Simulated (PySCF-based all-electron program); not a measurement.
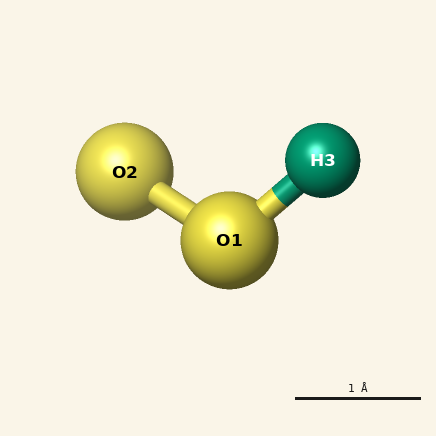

Source: calculation with PySCF-based all-electron program.

Orthographic view with a scale bar. The species is neutral and a spin doublet. Geometry: a fixed input geometry, not necessarily a minimum.

Give an XYZ file in the frame of the picture: x to the right, y up, z towards the viewer, origin at the mean of the atomic positions.

```xyz
3
HO2
O    0.03  -0.40   0.15
O   -0.81   0.15  -0.54
H    0.78   0.24   0.38
```
